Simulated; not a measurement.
# MoS2 (2H monolayer): a many-body input that goes wrong, and its mend

A first try at the G0W0 gap of MoS2 (2H monolayer), what the program said, and an input that works.

Main program and level: unnamed code; G0W0 on PBEsol, plane waves, PAW.

**1. Starting point**

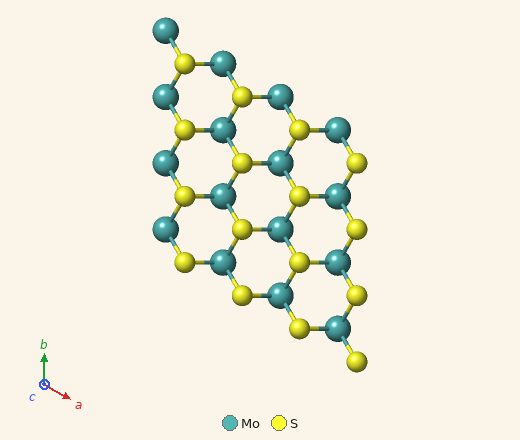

Start, viewed from above; molybdenum teal, sulfur yellow. 4×4×1 cells are drawn.

The cell holds 3 atoms: 1 Mo and 2 S. Its edges and angles: a = 3.117 Å, b = 3.117 Å, c = 29.500 Å, α = 90.0°, β = 90.0°, γ = 120.0°. Vacuum lies along c.

The structure was relaxed with PBEsol-D3(BJ). The runs that relaxed it are not among those shown. The default PAW set here is soft_2. Its files were made with PBE. The Coulomb interaction is cut off across the vacuum.

**2. First try**

File input.yaml:

```yaml
crystal:
  lattice:
    - [3.1166866135, 0.0, 0.0]
    - [-1.5583433068, 2.699129783, 0.0]
    - [0.0, 0.0, 29.5]
  atoms:
    - { symbol: Mo, position: [0.3333333333, 0.6666666667, 0.5] }
    - { symbol: S, position: [0.6666666667, 0.3333333333, 0.553028552] }
    - { symbol: S, position: [0.6666666667, 0.3333333333, 0.446971448] }
  periodic: [true, true, false]
kpoints:
  mp_grid: { grid: [3, 3, 1] }
hamiltonian:
  xc: pbesol
scf:
  occupations: { method: fermi_dirac, width: 1.0 }
gw:
  n_empty_bands: 261
  ecut_chi: 60
  qp_bands: [v2, c2]
  qp_kpoints: band_edges
  screening: { model: contour_deformation }
```

On the command line:

```sh
> dft run input.yaml --threads 4 --pin off --max-ram 17510MiB --backend cpu --events-out ev --progress --plain --runs-dir out
```

Numbers of over 12 decimals in the logs are rounded to 6 here.

The log of the run:

```text
band count auto-derived: 46 (N_el = 26.0; filled up to band 13; 17 by the electrons, moments and atoms)
Engine: dft, aarch64-unknown-linux-gnu
Pseudopotentials: kind: paw
Pseudopotential: Mo, paw, valence charge 14, recommended cutoff 420 eV (normal), Mo.paw
Pseudopotential: S, paw, valence charge 6, recommended cutoff 420 eV (normal), S.paw
Functional definition: PBEsol
  exchange = pbesol_x
  correlation = pbesol_c
Crystal: 3 atoms, lattice volume = 248.164 Å³
Basis set: ecut = 420 eV, 4803 PW (Γ)
Bands: 46, of which v1, the nominal top of the filled ones, is band 13 counted from 1 (12 counted from 0)
Symmetry: 12 space group operations
Space group: P-6m2 (ITA 187), of the structure as read, at distance tolerance 6.3e-5 Å
k-points: 3 of 9 (time reversal used)
Non-local potential: Mo, projectors of the file, l = 0: 3, l = 1: 2, l = 2: 2, l = 3: 1
Non-local potential: S, projectors of the file, l = 0: 2, l = 1: 2, l = 2: 2
PAW form: soft (Blöchl's): semilocal exchange-correlation on the pseudo side does not see the compensation charge
PAW frozen core: Mo, regenerated for the run's functional, and the local potential with it (the file was generated under x = pbe(κ = 0.804, μ = 0.219515), c = pbe(β = 0.066725))
PAW frozen core: S, regenerated for the run's functional, and the local potential with it (the file was generated under x = pbe(κ = 0.804, μ = 0.219515), c = pbe(β = 0.066725))
PAW one-centre angular grid: Mo, 590 points (default); XC on 64 Gauss nodes
PAW one-centre angular grid: S, 110 points (default); XC on 64 Gauss nodes
Initial density: superposition of atomic densities (neutral atoms: chi_scale 0, normalization atom), corrected by the library's trained network
Initial wavefunctions: pseudopotential atomic-orbital guess
Functional: x = pbesol(κ = 0.804, μ = 0.123457), c = pbesol(β = 0.046)
SCF iter   1: F=—  HF=-6671.978572 eV  |F-HF|=—  |Δ(HF+E_count)|=         —  Δρ=1.00e-2  dr2=4.90e-1  ethr=1.77e-3  ⟨swp⟩=16.3  Hψ=1189  notcnv=0
preconditioner: auto → LDOS  [metal: Δε(μ)=1.896 eV  Ē_g=17.012 eV  σ=1.000 eV  W_gap=0.44  n_scr=16 (ndim 8)  ℏωp=10.0 eV  f_vac=0.761  D(μ)=1.42/eV (n_scr^D=8)  β→1.0]
SCF iter   2: F=—  HF=-6671.924370 eV  |F-HF|=—  |Δ(HF+E_count)|=   5.42e-2  Δρ=3.56e-3  dr2=5.65e-2  ethr=1.77e-3  ⟨swp⟩=1.0  Hψ=162  notcnv=0
SCF iter   3: F=—  HF=-6671.920969 eV  |F-HF|=—  |Δ(HF+E_count)|=   3.40e-3  Δρ=3.67e-4  dr2=1.58e-4  ethr=2.17e-4  ⟨swp⟩=1.3  Hψ=175  notcnv=0
SCF iter   4: F=—  HF=-6671.921484 eV  |F-HF|=—  |Δ(HF+E_count)|=   5.15e-4  Δρ=1.06e-4  dr2=1.22e-5  ethr=6.07e-7  ⟨swp⟩=4.7  Hψ=349  notcnv=0
SCF iter   5: F=—  HF=-6671.921487 eV  |F-HF|=—  |Δ(HF+E_count)|=   3.61e-6  Δρ=3.73e-5  dr2=4.29e-6  ethr=4.69e-8  ⟨swp⟩=4.7  Hψ=302  notcnv=0
SCF iter   6: F=—  HF=-6671.921486 eV  |F-HF|=—  |Δ(HF+E_count)|=   1.27e-6  Δρ=1.19e-5  dr2=3.26e-7  ethr=1.65e-8  ⟨swp⟩=3.3  Hψ=209  notcnv=0
SCF iter   7: F=-6671.921486 eV  HF=-6671.921486 eV  |F-HF|=3.00e-10  |Δ(HF+E_count)|=   1.26e-7  Δρ=1.40e-6  dr2=5.58e-9  ethr=3.85e-10  ⟨swp⟩=16.0  Hψ=959  notcnv=0
Error: refused after 7 iterations: slab_electrons_in_vacuum = 1.50e-4 (threshold 1.00e-6); electrons that its smearing lays highest leave the slab for the vacuum on both its sides, from a quarter of the vector that does not repeat out to the cut: the least energy of a wave there at their k-point stands 6.4 eV under their level, and 1.50e-4 e/Å² of theirs stand a quarter out or further, so that the energy and levels can hang on that vector's length. Under a cutoff below the recommended one the basis itself can leave a density there or draw electrons out: first raise basis.ecutwfc. Narrow scf.occupations.width, or fill by another scf.occupations.method. [rest of the remark cut]
```

Elapsed: 1.5 s, on 4 threads of Arm Neoverse V1, shared host; peak memory 0.43 GiB.

In the SCF lines HF is the Harris–Foulkes energy and dr2 the Hartree energy of the density residual, in eV; the loop may stop once dr2 is under the threshold and the program's other checks hold. Hψ counts applications of the Hamiltonian.

**Diagnosis.**

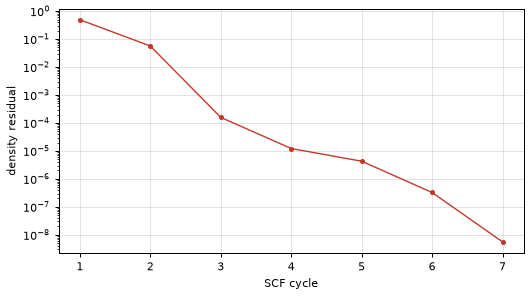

Residual by cycle in this run.

The run ended with an error.

After 7 cycles the residual stands at 5.6e-9.

The program's message: “Error: refused after 7 iterations: slab_electrons_in_vacuum = 1.50e-4 (threshold 1.00e-6); electrons that its smearing lays highest leave the slab for the vacuum on both its sides, from a quarter of t …”

The fault: smeared occupations of electronvolts. A wide smearing fills conduction states and empties valence ones, so the start is no longer the insulator.

**3. A better input**

G0W0 replaces the xc potential by the self-energy, built once from these orbitals. Only a window of levels is corrected, while the sums run over the empty bands that the input names.

input.yaml, the sections that differ from step 2:

```yaml
kpoints:
  mp_grid: { grid: [6, 6, 1] }
scf:
  occupations: { method: fixed }
  convergence: { dr2_threshold: 1.0e-10 }
gw:
  n_empty_bands: 229
  ecut_chi: 55.0
  qp_bands: [v2, c2]
  qp_kpoints: band_edges
  screening: { model: contour_deformation }
# crystal, hamiltonian: as in step 2
```

The log of the run:

```text
[...]
Crystal: 3 atoms, lattice volume = 248.164 Å³
Basis set: ecut = 420 eV, 4803 PW (Γ)
Bands: 17, of which v1, the nominal top of the filled ones, is band 13 counted from 1 (12 counted from 0)
[... 1 set-up line as in the run before ...]
[...]
k-points: 7 of 36 (time reversal used)
[...]
SCF iter   1: F=—  HF=-6670.132213 eV  |F-HF|=—  |Δ(HF+E_count)|=         —  Δρ=3.44e-3  dr2=3.97e-2  ethr=1.77e-3  ⟨swp⟩=8.0  Hψ=844  notcnv=0  defer=13
[...]
SCF iter  10: F=-6670.135347 eV  HF=-6670.135347 eV  |F-HF|=4.91e-11  |Δ(HF+E_count)|=  6.64e-11  Δρ=3.29e-8  dr2=2.40e-12  ethr=1.00e-12  ⟨swp⟩=9.1  Hψ=673  notcnv=0
SCF 1 converged in 10 iterations: F = -6670.135347 eV  dr2 = 2.40e-12
[...]
NSCF: frozen V_eff on 7 k-points
G₀W₀ screening: q 1/7
[... further progress lines ...]
SCF converged after 10 iterations
Free energy (F): -6670.135347 eV
[...]
0    12     -7.3515   -20.3580     1.6781   -18.8489  0.7261    -7.1831    -7.1825  root
     0    13     -6.1013   -18.5107     1.0901   -17.5138  0.7272    -6.0082    -6.0080  root
     0    14     -2.9834   -13.6758    -3.8460   -18.4668  0.7277    -2.0084    -2.0383  root
     0    15     -2.9834   -13.6758    -3.8460   -18.4668  0.7277    -2.0084    -2.0383  root
     1    12     -7.0229   -18.1729     2.2939   -15.6723  0.7289    -7.2307    -7.2296  root
     1    13     -6.3335   -19.1616     1.2562   -18.0301  0.7238    -6.2091    -6.2087  root
     1    14     -3.5846   -13.0937    -3.6274   -17.5544  0.7289    -2.7292    -2.7513  root
     1    15     -3.2086   -13.7675    -4.0165   -18.7708  0.7349    -2.1902    -2.2218  root
[...]
6    12     -8.1753   -19.9670     2.9311   -16.9114  0.6935    -8.3005    -8.2998  root
     6    13     -5.9336   -19.3150     0.6924   -18.8714  0.7284    -5.6859    -5.6848  root
     6    14     -4.0386   -16.0709    -3.5855   -20.6787  0.7262    -2.9849    -3.0163  root
     6    15     -2.9294   -12.5293    -4.1983   -17.6778  0.7309    -1.9478    -1.9791  root
[key lines of the parts left out:]
Fermi energy:    -5.933591 eV
```

Run time: 52 s. Hardware: 4 threads; peak memory 1.7 GiB; 3.3 min of CPU time.

This step gave:

```
bands summed                                 : 242
plane waves in the screening matrix          : 209
q-points in the mesh                         : 36
G0W0 gap on the mesh                         : 2.527 eV
k of the valence top                         : 0.3333, 0.3333, 0
k of the conduction bottom                   : 0.1667, 0.1667, 0
starting gap on the mesh                     : 1.895 eV
Z at the valence top                         : 0.7284
Z at the conduction bottom                   : 0.7336
least direct G0W0 gap on the computed points : 2.668 eV
```

The gap on the mesh goes from 1.89 eV to 2.53 eV, a correction of +0.63 eV, though a band edge has moved to another state.

**4. Results**

- first try: crashed after 1.5 s
- better run: G0W0 gap on the mesh 2.53 eV (6×6×1 mesh, 229 empty bands, screening to 55 eV)

**Reading.** The second run differs in: mesh, empty bands, screening cutoff (eV) and smearing (eV). Bands and cutoff are finite, so the gap is not at the basis limit. The miss can reach some tenths of an eV and take either sign; the mesh is an error of its own. The mesh in the plane is coarse for a sheet; gap and any exciton binding can still move on denser ones. The many-body steps are scalar-relativistic: spin-orbit coupling is not in them.

[Paths, hosts, dates, memory and timing lines, banners, echoed tables and standing remarks are left out of the program output.]

[Logs are printed without paths, hosts, clocks, repeated set-up lines and the standing remarks that a program may print on its own settings, such as how far it seeks lower states.]

[Runs of the session that timed out or met a known fault of the program may be left out.]

[Cells called generated may have been cut or substituted from an entry of the Crystallography Open Database or the Materials Project.]

[Hosts, paths, dates, database ids (printed as entryN), source tags and the programs' standing remarks are cut or masked in the printed files.]
